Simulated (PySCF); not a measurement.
## C₃H₈GaO (charge −1): spin–spin coupling calculation

C₃H₈GaO, charge −1, SMILES C=[CH][GaH2-][O]C, computed with LC-wPBE/def2-SVPD indirect spin-spin coupling, non-relativistic, gas phase (PySCF 2.14.0).

Some settings of this run were made unusual or wrong on purpose. The geometry comes from this level: GFN2-xTB, altered. Figures and captions count atoms from 1; the log counts them from 0 in places.

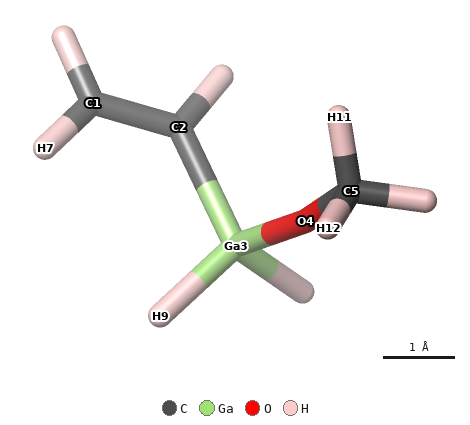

The structure as given in the input (stick view, seen at a tilt; atoms are numbered from 1 in the order of the input). Sticks mark near contacts. Bond lengths as drawn: C–C 1.29 Å, C–Ga 1.98 Å, C–H 1.05 to 1.07 Å, C–O 1.34 Å, Ga–H 1.53 Å and Ga–O 1.71 Å.

### The input
```
{"job": {"kind": "j", "xc": "LC-wPBE", "basis": "def2-SVPD", "scf": {"max_cycle": 67}}, "charge": -1, "multiplicity": 1}
C      2.397737     0.822136    -0.079100
C      1.625201    -0.051956     0.468377
Ga     0.202662    -1.038385    -0.486152
O     -1.325337    -0.384136    -0.077373
C     -2.413053     0.312518     0.265607
H      3.121271     1.390482     0.445497
H      2.354678     1.008913    -1.112826
H      1.750918    -0.167557     1.521434
H      0.362199    -0.929129    -2.000178
H      0.117142    -2.502098    -0.059017
H     -2.167985     1.162852     0.864076
H     -2.936001     0.668100    -0.595617
H     -3.093691    -0.291269     0.828076
```

The first line tells a small driver script what to run in PySCF; the rest is the geometry in Å.

Machine: 1 CPU thread, shared host.

Command:
```bash
OMP_NUM_THREADS=1 python <driver script> task.json out
```

### What the program printed
```
final grid: 101104 points
cycle   1  E = -2118.2945523232  dE =  2.410e-01  |g| = 9.015e-01  |ddm| = 5.377e+00
cycle   2  E = -2118.2715561027  dE =  2.300e-02  |g| = 1.034e+00  |ddm| = 3.015e+00
cycle   3  E = -2118.4461034099  dE = -1.745e-01  |g| = 6.625e-02  |ddm| = 1.517e+00
cycle   4  E = -2118.4470889864  dE = -9.856e-04  |g| = 3.354e-02  |ddm| = 1.762e-01
cycle   5  E = -2118.4473382699  dE = -2.493e-04  |g| = 9.345e-03  |ddm| = 8.680e-02
cycle   6  E = -2118.4473533974  dE = -1.513e-05  |g| = 2.684e-03  |ddm| = 2.818e-02
cycle   7  E = -2118.4473555401  dE = -2.143e-06  |g| = 6.780e-04  |ddm| = 8.717e-03
cycle   8  E = -2118.4473558646  dE = -3.245e-07  |g| = 3.277e-04  |ddm| = 4.104e-03
cycle   9  E = -2118.4473556631  dE =  2.015e-07  |g| = 8.445e-05  |ddm| = 1.265e-03
cycle  10  E = -2118.4473557738  dE = -1.108e-07  |g| = 2.249e-05  |ddm| = 5.253e-04
cycle  11  E = -2118.4473557741  dE = -2.997e-10  |g| = 6.436e-06  |ddm| = 1.198e-04
converged SCF energy = -2118.4473557741

Indirect spin-spin couplings (Hz)
  i      j    bonds     total        FC       PSO       DSO        SD
  0 C    1 C    1    155.710   165.016    -9.508     0.202         -
  0 C    3 O    3     -2.210    -2.242    -0.009     0.042         -
  0 C    5 H    1    170.413   169.260     0.359     0.795         -
  0 C    6 H    1    181.019   179.967     0.189     0.863         -
  0 C    7 H    2    -12.052    -9.972    -1.689    -0.392         -
  0 C    8 H    3      2.120     2.238    -0.073    -0.045         -
  0 C    9 H    3      5.173     5.658     0.170    -0.654         -
  1 C    3 O    2     -7.104    -7.349     0.209     0.036         -
  1 C    4 C    3     -0.664    -0.637     0.027    -0.053         -
  1 C    5 H    2     -9.834    -7.788    -1.537    -0.509         -
  1 C    6 H    2     -2.344    -0.371    -1.617    -0.357         -
  1 C    7 H    1    149.784   149.072    -0.486     1.198         -
  1 C    8 H    2     11.651    12.283    -0.063    -0.568         -
  1 C    9 H    2     12.102    12.699    -0.039    -0.559         -
  1 C   10 H    4      0.975     0.910     0.005     0.060         -
  1 C   11 H    4      0.152     0.285     0.149    -0.282         -
  3 O    4 C    1     -1.731    -1.700     0.146    -0.177         -
  3 O    6 H    4      0.429     0.302    -0.007     0.134         -
  3 O    7 H    3      0.230     0.139    -0.008     0.100         -
  3 O    8 H    2    -11.137   -11.416    -0.055     0.334         -
  3 O    9 H    2    -13.101   -13.291    -0.078     0.268         -
  3 O   10 H    2     -3.849    -2.866    -0.992     0.010         -
  3 O   11 H    2     -4.493    -3.504    -1.000     0.011         -
  3 O   12 H    2     -5.056    -4.066    -0.998     0.008         -
  4 C    8 H    3      0.033     0.303     0.201    -0.471         -
  4 C    9 H    3      1.081     1.362     0.223    -0.504         -
  4 C   10 H    1    151.574   150.248     0.343     0.983         -
  4 C   11 H    1    155.269   153.955     0.340     0.974         -
  4 C   12 H    1    156.696   155.389     0.337     0.970         -
  5 H    6 H    2     -0.621    -0.172     2.871    -3.320         -
  5 H    7 H    3     12.757    12.988     0.112    -0.344         -
  5 H    8 H    4     -0.792    -0.243     0.787    -1.336         -
  5 H   11 H    6     -0.282     0.010     0.506    -0.797         -
  5 H   12 H    6     -0.335    -0.001     0.585    -0.919         -
  6 H    7 H    3     14.678    16.023     1.939    -3.284         -
  6 H    8 H    4      0.790    -0.228    -0.702     1.719         -
  6 H    9 H    4     -1.727     0.277     0.544    -2.548         -
  6 H   11 H    6     -0.205     0.004     0.199    -0.408         -
  6 H   12 H    6     -0.452     0.009     0.610    -1.071         -
  7 H    8 H    3      0.426     2.961     1.014    -3.549         -
  7 H    9 H    3     -0.600    -0.066     0.211    -0.744         -
  7 H   11 H    5     -0.484    -0.025     0.711    -1.170         -
  7 H   12 H    5     -0.222     0.008     0.377    -0.608         -
  8 H    9 H    2      3.747     7.598     0.429    -4.280         -
  8 H   10 H    4     -1.078    -0.052     0.764    -1.790         -
  8 H   11 H    4      0.187     0.353     0.225    -0.392         -
  8 H   12 H    4     -0.808     0.255     0.909    -1.972         -
  9 H   10 H    4     -1.082     0.054     0.874    -2.010         -
  9 H   11 H    4     -0.983     0.049     0.873    -1.906         -
 10 H   11 H    2    -11.521   -11.191     2.035    -2.365         -
 10 H   12 H    2    -11.579   -11.236     2.039    -2.382         -
 11 H   12 H    2    -11.502   -11.145     2.050    -2.407         -
```

### Outcome

| quantity | value |
| --- | --- |
| outcome | converged |
| total energy | −2118.447356 hartree |
| HOMO | −4.20 eV |
| LUMO | 5.03 eV |
| wall time | 30 s |
| peak memory | 0.87 GiB |

Some settings of this run were drawn to be unusual or wrong. It converged; results that depend on the unusual settings are not reference values. Spin–orbit coupling is left out, which matters for the heavy atoms.

Hardware used: one thread of Arm Neoverse V2. The machine was shared with other jobs.
